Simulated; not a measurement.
## Electronic structure of FGaHNO (triplet) in real space

The calculation's input:

```
crystal:
  periodic: [false, false, false]
  atoms:
    - {symbol: F, position_ang: [2.036364, 2.490999, -0.561590]}
    - {symbol: Ga, position_ang: [1.225053, 1.857688, -1.967237]}
    - {symbol: "N", position_ang: [-0.558961, 2.437307, -1.972316]}
    - {symbol: O, position_ang: [-1.463693, 2.243320, -2.738486]}
    - {symbol: H, position_ang: [1.920638, 0.959989, -3.015701]}
basis:
  gaussian: {orbitals: def2-TZVPD}
output: {forces: true, orbitals: {seedname: orbitals}}
total_charge: 0
hamiltonian: {xc: {name: PBE0}}
magnetization: {spin_polarized: true, initial_magnetization: 2}
```

Run with:

```sh
dft run input.yaml --threads 1 --pin off --max-ram 2610MiB --events-out events.jsonl --progress --plain --runs-dir runs
```

Geometry: PBE0-D3(BJ)/def2-SVP.

Theory: isolated molecule in a Gaussian basis; Kohn-Sham density functional theory, functional PBE0.

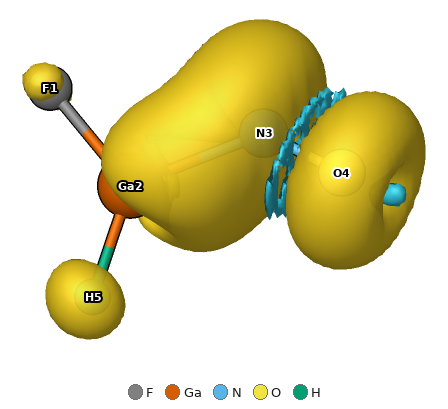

Figure 1. Isosurfaces of the spin density (α minus β) at +0.015 (yellow) and −0.015 e/Å³ (cyan), seen at a tilt.

Question: Which atoms carry the spin?

Answer: The unpaired spin (2 electrons) lies mostly on N3 (about 0.9), O4 (about 0.8) and Ga2 (about 0.2), in electrons by Hirshfeld's partition.

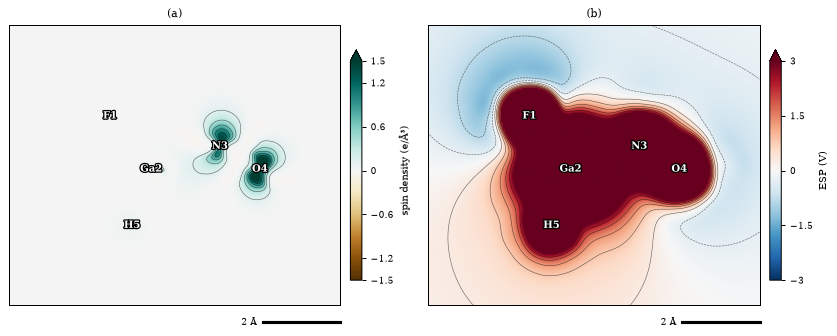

Figure 2. (a) spin density; (b) molecular electrostatic potential on the molecular plane.

Question: Read the bonding off the picture.

Answer: The plane passes through F, Ga, N, O and H nuclei.

In this plane, outside the dense part of the molecule, the potential is most negative (−1.3 V) near F1.

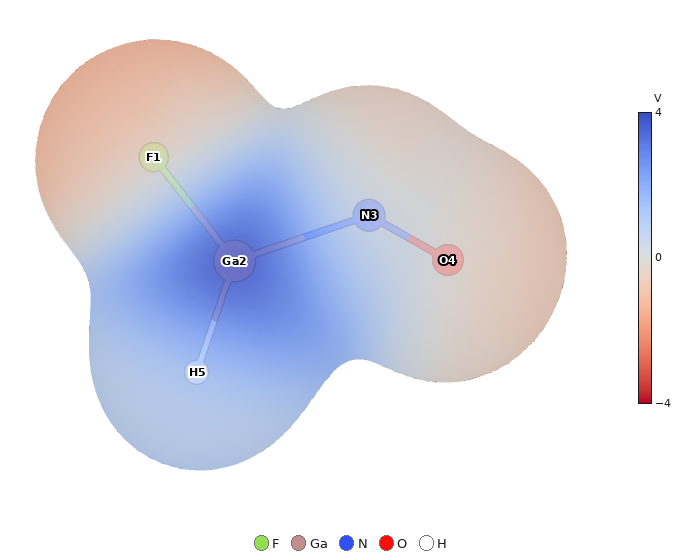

Figure 3. The molecular electrostatic potential painted on the density surface at 0.002 e/bohr³, seen across its widest extent; red is negative and blue positive.

Question: Where is the surface potential most negative and most positive?

Answer: The most negative region (about −1.2 V) lies over F1, the most positive (about +3.4 V) over Ga2.

Question: How polar is the molecule by this calculation?

Answer: Its dipole moment is 2.22 D.

Run time: the run behind this (5 atoms in its input) took 25 s of wall time on one thread of AMD EPYC (Zen 3). The host was shared, and the program was a development build.
